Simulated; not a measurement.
# Structure of CsClO₄

CsClO₄ (space group F4̄3m, No. 216); a = 7.887 Å. The picture shows the structure after relaxing cell and atoms with PBEsol.

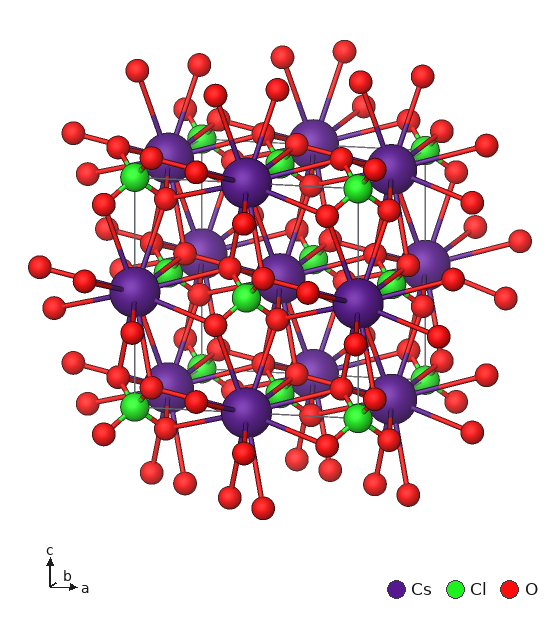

Atoms beyond the cell are drawn where they complete the neighbours of those inside.

## Exercises

1. How many O atoms surround each Cs, and how far away?
2. By how many O atoms is Cl surrounded, and in which shape?
3. And seen from O: to which atoms is it bound?

## Answers

1. Twelve O, 3.32 Å away.
2. Four O, at the corners of a regular tetrahedron, 1.46 Å away.
3. To one Cl and three Cs.

The structure was constructed for the calculation and doesn't come from an experiment.

The run (cell relaxation, PBEsol, CsClO4, 6 atoms, k-mesh 4×4×4, cutoff 420 eV) took 8.5 s on 8 threads of Intel Xeon at 2.70GHz, shared host.
